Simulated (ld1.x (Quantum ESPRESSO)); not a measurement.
# Pseudopotential generation, with input and output: Bi

System: bismuth (Bi, Z = 83), core [Xe] 4f14 5d10, reference valence 6s2 6p3, valence charge 5.
Method: PAW potential, Wu–Cohen, scalar-relativistic, made with ld1.x (Quantum ESPRESSO) 7.5.

**Input**
```
 &input
   title='Bi', zed=83., rel=1, dft='WC', iswitch=3,
   config='[Xe] 4f14 5d10 6s2 6p3',
   nld=2, rlderiv=2.25, eminld=-3.0, emaxld=5.0, deld=0.02
 /
 &inputp
   pseudotype=3, lpaw=.true., tm=.true., lloc=-2, rcloc=1.60,
   nlcc=.true., new_core_ps=.true.,
   which_augfun='BESSEL', rmatch_augfun=1.60,
   file_pseudopw='Bi.UPF', file_wfcaegen='ae.wfc', file_wfcncgen='nc.wfc', file_beta='beta', file_chi='chi', file_wfcusgen='us.wfc'
 /
4
6S  1  0   2.00   0.00  1.50  1.65  0.0
6S  1  0   0.00   2.65  1.50  1.65  0.0
6P  2  1   3.00   0.00  1.55  2.05  0.0
6P  2  1   0.00   0.75  1.55  2.05  0.0
 &test
   configts(1)='6s2 6p3'
 /
```

Hardware: 1 CPU thread, shared host.

Command:
```bash
ld1.x < Bi.in > Bi.out
```

**The program's output**
```
     Program LD1 v.7.5
     --------------------------- All-electron run ----------------------------

     Bi
     scalar relativistic calculation

     atomic number is 83.00
     dft =WC   lsd =0 sic =0 latt =0  beta=0.20 tr2=1.0E-14
     Exchange-correlation= WC
                           (   1   4  11   4   0   0   0)
     mesh =1283 r(mesh) = 100.09897 a.u. xmin = -7.00 dx = 0.01250
     1 Ry =  13.60569312 eV, c = 137.03599908

     n l     nl                  e(Ry)          e(Ha)          e(eV)
     1 0     1S 1( 2.00)     -6664.9654     -3332.4827    -90681.4742
     2 0     2S 1( 2.00)     -1197.4790      -598.7395    -16292.5321
     2 1     2P 1( 6.00)     -1024.2062      -512.1031    -13935.0357
     3 0     3S 1( 2.00)      -289.0453      -144.5226     -3932.6616
     3 1     3P 1( 6.00)      -239.5565      -119.7782     -3259.3316
     4 0     4S 1( 2.00)       -66.3290       -33.1645      -902.4525
     4 1     4P 1( 6.00)       -50.1174       -25.0587      -681.8814
     3 2     3D 1(10.00)      -189.8896       -94.9448     -2583.5793
     5 0     5S 1( 2.00)       -11.5974        -5.7987      -157.7907
     5 1     5P 1( 6.00)        -7.0416        -3.5208       -95.8061
     4 2     4D 1(10.00)       -31.6029       -15.8014      -429.9788
     4 3     4F 1(14.00)       -11.2163        -5.6082      -152.6056
     5 2     5D 1(10.00)        -1.9860        -0.9930       -27.0205
     6 0     6S 1( 2.00)        -1.0682        -0.5341       -14.5341
     6 1     6P 1( 3.00)        -0.3378        -0.1689        -4.5955

     final scf error:  9.3E-15 reached in  27 iterations

     Etot =  -43058.819827 Ry,  -21529.409913 Ha, -585845.088800 eV

     Ekin =   48859.570209 Ry,   24429.785105 Ha,  664768.318388 eV
     Encl = -107657.383863 Ry,  -53828.691932 Ha,-1464753.327270 eV
     Eh   =   16525.364928 Ry,    8262.682464 Ha,  224839.043953 eV
     Exc  =    -786.371100 Ry,    -393.185550 Ha,  -10699.123871 eV

     normalization and overlap integrals

     s(1S/1S) =  1.000000  <r> =   0.0158  <r2> =    0.0003  r(max) =   0.0096
     s(2S/2S) =  1.000000  <r> =   0.0665  <r2> =    0.0052  r(max) =   0.0561
     s(2P/2P) =  1.000000  <r> =   0.0605  <r2> =    0.0045  r(max) =   0.0471
     s(3S/3S) =  1.000000  <r> =   0.1716  <r2> =    0.0337  r(max) =   0.1582
     s(3P/3P) =  1.000000  <r> =   0.1737  <r2> =    0.0350  r(max) =   0.1582
     s(4S/4S) =  1.000000  <r> =   0.3770  <r2> =    0.1604  r(max) =   0.3565
     s(4P/4P) =  1.000000  <r> =   0.4026  <r2> =    0.1841  r(max) =   0.3748
     s(3D/3D) =  1.000000  <r> =   0.1575  <r2> =    0.0290  r(max) =   0.1295
     s(5S/5S) =  1.000000  <r> =   0.8305  <r2> =    0.7724  r(max) =   0.7739
     s(5P/5P) =  1.000000  <r> =   0.9479  <r2> =    1.0126  r(max) =   0.8553
     s(4D/4D) =  1.000000  <r> =   0.4225  <r2> =    0.2059  r(max) =   0.3795
     s(4F/4F) =  1.000000  <r> =   0.4410  <r2> =    0.2322  r(max) =   0.3434
     s(5D/5D) =  1.000000  <r> =   1.2356  <r2> =    1.7693  r(max) =   1.0316
     s(6S/6S) =  1.000000  <r> =   2.1712  <r2> =    5.3387  r(max) =   1.8798
     s(6P/6P) =  1.000000  <r> =   3.0365  <r2> =   10.6862  r(max) =   2.4441

     ------------------------ End of All-electron run ------------------------

     --------------------- Generating PAW atomic setup --------------------

      Generating local potential from pseudized AE potential:
      Matching radius rcloc =   1.6000
      Enforcing V''(0)=0 (lloc=-2)

      Local pseudo, rcloc= 1.618 Estimated cut-off energy=    12.34 Ry

      Computing core charge for nlcc:

       r > 1.77 : true rho core
      Core charge pseudized with two Bessel functions
      Integrated core pseudo-charge :  16.56
      Wfc-us  6S rcutus= 1.659  Estimated cut-off energy=    15.11 Ry
      Wfc-us  6S rcutus= 1.659  Estimated cut-off energy=    19.90 Ry
      Wfc-us  6P rcutus= 2.026  Estimated cut-off energy=    17.36 Ry
      Wfc-us  6P rcutus= 2.026  Estimated cut-off energy=    18.67 Ry

     Required augmentation: BESSEL   radius:    1.600000
     Suggested rho cutoff for augmentation:  20.81 Ry

     Estimated PAW energy = -793.256891 Ryd

     The PAW screened D coefficients
     0.55163     0.73421     0.00000     0.00000
     0.73421     0.94492     0.00000     0.00000
     0.00000     0.00000     0.36920     0.49731
     0.00000     0.00000     0.49731     0.66667

     The PAW descreened D coefficients (US)
     0.90904     1.02131     0.00000     0.00000
     1.02131     1.14460     0.00000     0.00000
     0.00000     0.00000     0.48296     0.58626
     0.00000     0.00000     0.58626     0.71113

     ------------------- End of pseudopotential generation -------------------

     --------------------------- All-electron run ----------------------------

     Bi
     scalar relativistic calculation

     atomic number is 83.00
     dft = SLA  PW   WCX  PBC   lsd =0 sic =0 latt =0  beta=0.20 tr2=1.0E-14
     Exchange-correlation=  SLA  PW   WCX  PBC
                           (   1   4  11   4   0   0   0)
     mesh =1283 r(mesh) = 100.09897 a.u. xmin = -7.00 dx = 0.01250
     1 Ry =  13.60569312 eV, c = 137.03599908

     n l     nl                  e(Ry)          e(Ha)          e(eV)
     1 0     1S 1( 2.00)     -6664.9654     -3332.4827    -90681.4742
     2 0     2S 1( 2.00)     -1197.4790      -598.7395    -16292.5321
     2 1     2P 1( 6.00)     -1024.2062      -512.1031    -13935.0357
     3 0     3S 1( 2.00)      -289.0453      -144.5226     -3932.6616
     3 1     3P 1( 6.00)      -239.5565      -119.7782     -3259.3316
     4 0     4S 1( 2.00)       -66.3290       -33.1645      -902.4525
     4 1     4P 1( 6.00)       -50.1174       -25.0587      -681.8814
     3 2     3D 1(10.00)      -189.8896       -94.9448     -2583.5793
     5 0     5S 1( 2.00)       -11.5974        -5.7987      -157.7907
     5 1     5P 1( 6.00)        -7.0416        -3.5208       -95.8061
     4 2     4D 1(10.00)       -31.6029       -15.8014      -429.9788
     4 3     4F 1(14.00)       -11.2163        -5.6082      -152.6056
     5 2     5D 1(10.00)        -1.9860        -0.9930       -27.0205
     6 0     6S 1( 2.00)        -1.0682        -0.5341       -14.5341
     6 1     6P 1( 3.00)        -0.3378        -0.1689        -4.5955

     final scf error:  9.3E-15 reached in  27 iterations

     Etot =  -43058.819827 Ry,  -21529.409913 Ha, -585845.088800 eV

     Ekin =   48859.570209 Ry,   24429.785105 Ha,  664768.318388 eV
     Encl = -107657.383863 Ry,  -53828.691932 Ha,-1464753.327270 eV
     Eh   =   16525.364928 Ry,    8262.682464 Ha,  224839.043953 eV
     Exc  =    -786.371100 Ry,    -393.185550 Ha,  -10699.123871 eV

     normalization and overlap integrals

     s(1S/1S) =  1.000000  <r> =   0.0158  <r2> =    0.0003  r(max) =   0.0096
     s(2S/2S) =  1.000000  <r> =   0.0665  <r2> =    0.0052  r(max) =   0.0561
     s(2P/2P) =  1.000000  <r> =   0.0605  <r2> =    0.0045  r(max) =   0.0471
     s(3S/3S) =  1.000000  <r> =   0.1716  <r2> =    0.0337  r(max) =   0.1582
     s(3P/3P) =  1.000000  <r> =   0.1737  <r2> =    0.0350  r(max) =   0.1582
     s(4S/4S) =  1.000000  <r> =   0.3770  <r2> =    0.1604  r(max) =   0.3565
     s(4P/4P) =  1.000000  <r> =   0.4026  <r2> =    0.1841  r(max) =   0.3748
     s(3D/3D) =  1.000000  <r> =   0.1575  <r2> =    0.0290  r(max) =   0.1295
     s(5S/5S) =  1.000000  <r> =   0.8305  <r2> =    0.7724  r(max) =   0.7739
     s(5P/5P) =  1.000000  <r> =   0.9479  <r2> =    1.0126  r(max) =   0.8553
     s(4D/4D) =  1.000000  <r> =   0.4225  <r2> =    0.2059  r(max) =   0.3795
     s(4F/4F) =  1.000000  <r> =   0.4410  <r2> =    0.2322  r(max) =   0.3434
     s(5D/5D) =  1.000000  <r> =   1.2356  <r2> =    1.7693  r(max) =   1.0316
     s(6S/6S) =  1.000000  <r> =   2.1712  <r2> =    5.3387  r(max) =   1.8798
     s(6P/6P) =  1.000000  <r> =   3.0365  <r2> =   10.6862  r(max) =   2.4441

     ------------------------ End of All-electron run ------------------------

     Computing logarithmic derivative in   2.25337

       Warning: n=1, l=0 expected 0 nodes, found 1
       Setting wfc to zero for this iteration
       (This warning will only be printed once per wavefunction)

       Zero norm: self consistency problem; state:  1 (l=  0, j=0.0)
       Zero norm: self consistency problem; state:  1 (l=  0, j=0.0)

       Warning: n=2, l=1 expected 0 nodes, found 1
       Setting wfc to zero for this iteration
       (This warning will only be printed once per wavefunction)

       Zero norm: self consistency problem; state:  1 (l=  0, j=0.0)

 %%%%%%%%%%%%%%%%%%%%%%%%%%%%%%%%%%%%%%%%%%%%%%%%%%%%%%%%%%%%%%%%%%%%%%%%%%%%%%
     Error in routine new_paw_hamiltonian (1):
     negative rho
 %%%%%%%%%%%%%%%%%%%%%%%%%%%%%%%%%%%%%%%%%%%%%%%%%%%%%%%%%%%%%%%%%%%%%%%%%%%%%%

     stopping ...
```

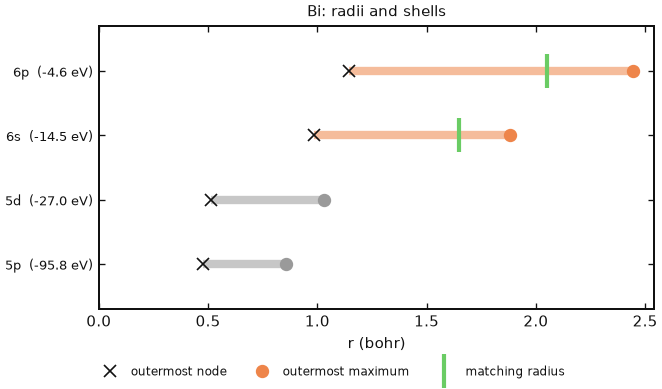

Outer shells of the all-electron reference atom: each bar runs from the outermost node (or the nucleus) to the outermost maximum of u(r); the tick is the radius chosen for the pseudo-wave. Shells without a tick have no pseudo-wave of their own. Levels, nodes and maxima are from ld1.x, scalar-relativistic.

- Radii against the shells: 6s: 1.65 bohr, between node and maximum; 6p: 2.05 bohr, between node and maximum.

**What the run reported**

```
quantity                value
 outcome  ended with an error
```

**What went wrong**

The generator stopped with the message “new_paw_hamiltonian: negative rho”. In words: the spherical valence density built from the smooth waves and the augmentation charge turned negative at some radius.

Cost: the calculation behind this lasted 0.41 s of wall time on one thread (processor not recorded).
